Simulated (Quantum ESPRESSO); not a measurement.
# Dipole at the next field: 1T-IrSeTe, 1 layer

**Set-up.** Quantum ESPRESSO 7.5, LDA, GBRV ultrasoft; sawtooth field along the normal with dipole correction, ions clamped, threshold 1e-9 Ry; cell area 12.535 Å².

```
field (V/Å)  dipole (e Å a cell)
          0             −0.01201
        0.1              0.02407
        0.2              0.06019
```

**Question.** What is the dipole at 0.3 V/Å, and what electrostatic thickness 4πα/A follows from the rows?

**Fit.** The slope is (0.06019 − (−0.01201))/0.2 = 0.3610 e Å²/V, so 4πα/A = 180.95 × 0.3610/12.535 = 5.21 Å. Linear response gives p = −0.01201 + 0.3610 × (0.3) = 0.09629 e Å; a parabola through the three rows gives 0.09635.

**The withheld run.** p = 0.09639 e Å. The line misses by 0.1 % of the induced dipole and the parabola by 0.0 %. The response is linear over this range.

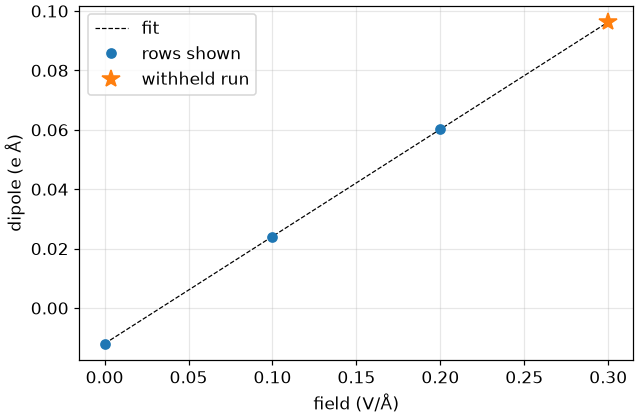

The rows shown, the fit and the withheld run.

**Limits.** Electrons alone respond; local and semilocal functionals tend to overscreen.

Measured cost of this study's runs, whether or not they are used above (Quantum ESPRESSO's pw.x, SCF, LDA, TeIrSe, 3 atoms, k-mesh 12×12×1, cutoff 40 Ry): 4 runs, 56 to 67 s each, on 4 MPI ranks of Arm Neoverse V1, shared host.

[Logs are printed without paths, hosts, clocks, repeated set-up lines and the standing remarks that a program may print on its own settings, such as how far it seeks lower states.]
